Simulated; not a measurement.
# Single-point calculation, with input and output: TiH2Br2O2 (charge −1)

- system: TiH2Br2O2, charge −1, multiplicity 2
- method: UKS TPSS/STO-3G

The geometry comes from this level: PBE0-D4/def2-TZVP.

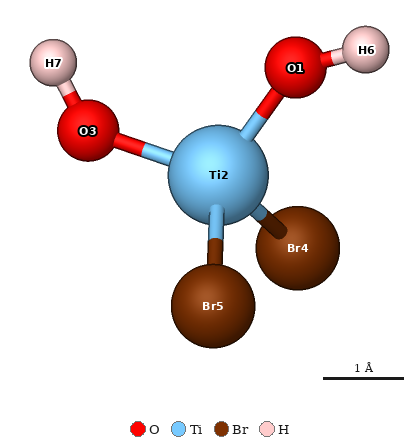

Fig. 1: The structure (ball-and-stick view, seen at a tilt; atoms are numbered from 1 in the order of the input). Sticks mark near contacts.

The input
```yaml
crystal:
  periodic: [false, false, false]
  atoms:
    - {symbol: O, position_ang: [-0.985761, 0.016388, 1.094845]}
    - {symbol: Ti, position_ang: [0.048441, 0.120553, -0.320902]}
    - {symbol: O, position_ang: [1.511197, -0.830431, -0.050807]}
    - {symbol: Br, position_ang: [-1.126141, -0.706449, -2.187823]}
    - {symbol: Br, position_ang: [0.603257, 2.378534, -0.698654]}
    - {symbol: H, position_ang: [-1.825457, 0.319766, 1.442006]}
    - {symbol: H, position_ang: [1.835665, -1.366362, 0.675735]}
basis:
  gaussian: {orbitals: STO-3G}
total_charge: -1
magnetization: {spin_polarized: true, initial_magnetization: 1}
hamiltonian: {xc: {name: TPSS}, pseudopotentials: {relativity: scalar}}
accuracy: high
```

Hardware: 4 threads of Arm Neoverse V1, 23 GiB of memory available, shared host.

Command:
```bash
dft run in.yaml --threads 4 --pin off --events-out ev --progress --plain --max-ram 11315MiB
```

The program's output
```
Error: YAML parse error: error: line 15 column 19: hamiltonian.xc: no functional is named "TPSS"; the names, which are not case-sensitive, are SVWN5, SPW92, PBE, PBE0, PBEsol, revPBE, revPBE0, RPBE, rPW86-PBE, HSE06, wPBEh, LC-wPBE, HISS, HF, BLYP, B3LYP, B3LYP5, BHLYP, CAM-B3LYP, r2SCAN, r2SCANh, r2SCAN0, r2SCAN50, B97, wB97, wB97X, wB97X-V, B97M-V, wB97M-V, B2PLYP, B2GP-PLYP, PBE0-DH, PBE-QIDH
  --> <input>:15:19
   |
13 | total_charge: -1
14 | magnetization: {spin_polarized: true, initial_magnetization: 1}
15 | hamiltonian: {xc: {name: TPSS}, pseudopotentials: {relativity: scalar}}
   |                   ^ hamiltonian.xc: no functional is named "TPSS"; the names, which are not case-sensitive, are SVWN5, SPW92, PBE, PBE0, PBEsol, revPBE, revPBE0, RPBE, rPW86-PBE, HSE06, wPBEh, LC-wPBE, HISS, HF, BLYP, B3LYP, B3LYP5, BHLYP, CAM-B3LYP, r2SCAN, r2SCANh, r2SCAN0, r2SCAN50, B97, wB97, wB97X, wB97X-V, B97M-V, wB97M-V, B2PLYP, B2GP-PLYP, PBE0-DH, PBE-QIDH
16 | accuracy: high
   |
```

What the run reported

```tsv
quantity	value
outcome	refused by the program
```

A setting was made wrong on purpose: method. The program refused the input: “YAML parse error: error: line 15 column 19: hamiltonian.xc: no functional is named "TPSS" …”

The run behind this (7 atoms in its input) lasted 0.05 s of wall time on 8 threads of Arm Neoverse V2. The machine was shared, so the time is rough. The program was a development build.
